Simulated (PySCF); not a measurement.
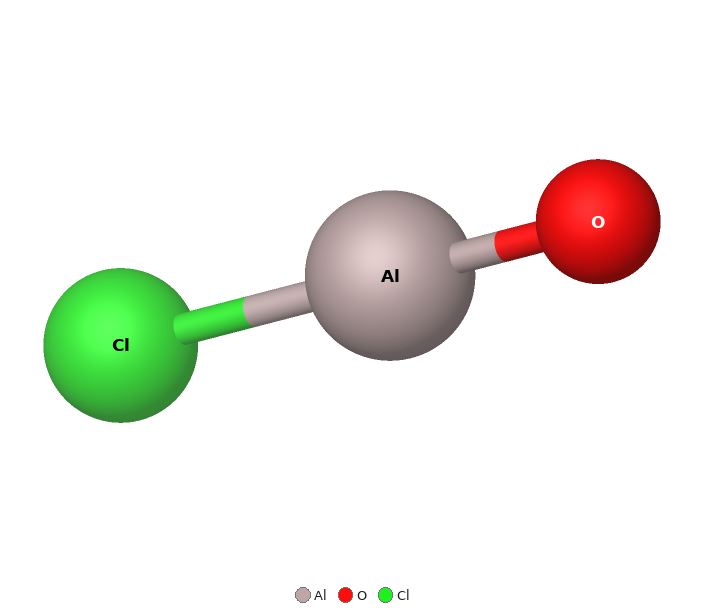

The geometry was computed by an optimisation with B3LYP/def2-TZVP. Method: RKS-based B3LYP, Al def2-TZVP, O def2-TZVP, Cl def2-TZVP; non-relativistic; density fitting (PySCF 2.14.0).

> Give the harmonic zero-point energy at this level.

11.7 kJ/mol.

> Give the LUMO energy (Kohn–Sham orbital) at this level.

−2.92 eV.

> Give the HOMO energy (Kohn–Sham orbital) at this level.

−7.67 eV.

> What is the dipole moment?

3.91 D.

Time and hardware: the PySCF run behind this (3 atoms in its input) took 16 s (wall time) on 2 threads of Arm Neoverse V1. The host was shared with other jobs, which can slow a run.
